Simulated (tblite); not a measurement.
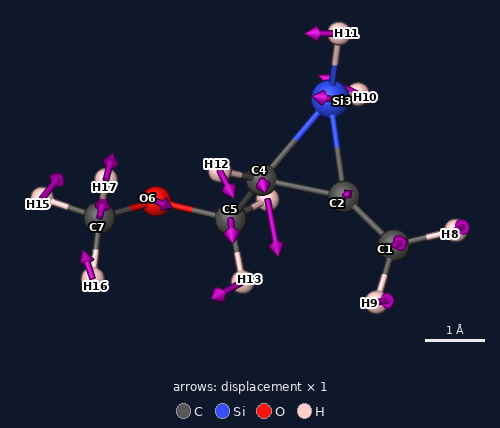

This is a relaxation of C$_{5}$H$_{10}$OSi. The starting structure is drawn; purple arrows show the displacements, at their true length. The two geometries are superimposed by the best rigid fit.

The picture is a ball-and-stick view, seen at a tilt.

Method: GFN2-xTB geometry optimisation, gas phase (tblite 0.8.0). 

### Which element moves most?

Hydrogen: up to 1.14 Å, against 0.57 Å for carbon.

### Describe the change and its energy.

After 115 geometry steps the energy has fallen by 51.3 kJ/mol. An H atom moves most after the best rigid fit: 1.14 Å. By element the largest moves are H 1.14 Å, C 0.57 Å, Si 0.37 Å, O 0.34 Å. Some distances before and after: C–O 1.358 → 1.414 Å, C–Si 1.863 → 1.907 Å, C–H 1.128 → 1.089 Å, C–O 1.375 → 1.404 Å. Among the angles between lasting bonds that change: C–C–C 148.2° → 136.1°, C–C–Si 146.1° → 155.5°, Si–C–C 113.2° → 119.6°. Among other motions, torsion angles change about C–C by about 50°. Cost: 1.3 s on 1 thread of Arm Neoverse N1, with other jobs on the host.
